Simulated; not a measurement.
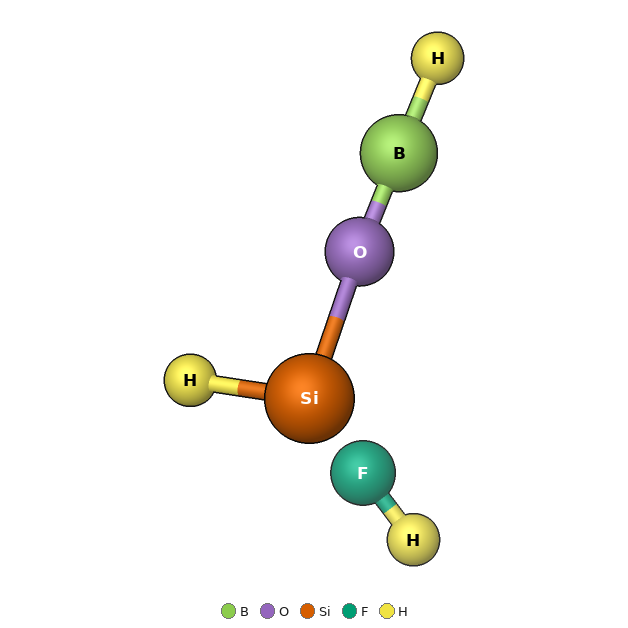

Charge +1, singlet. The computed structure is the end point of a PBE0-D4/def2-TZVP optimisation. No frequency run is at hand to confirm it as a minimum. Properties computed with RKS PBE-D4/def2-TZVPP.

> Give the dispersion correction at this level.

−9.9 kJ/mol.

Cost: the PBE-D4/def2-TZVPP run behind this (7 atoms in its input) needed 1.4 s (wall time) on 2 threads of Arm Neoverse V2. The host was shared, and the program was a development build.
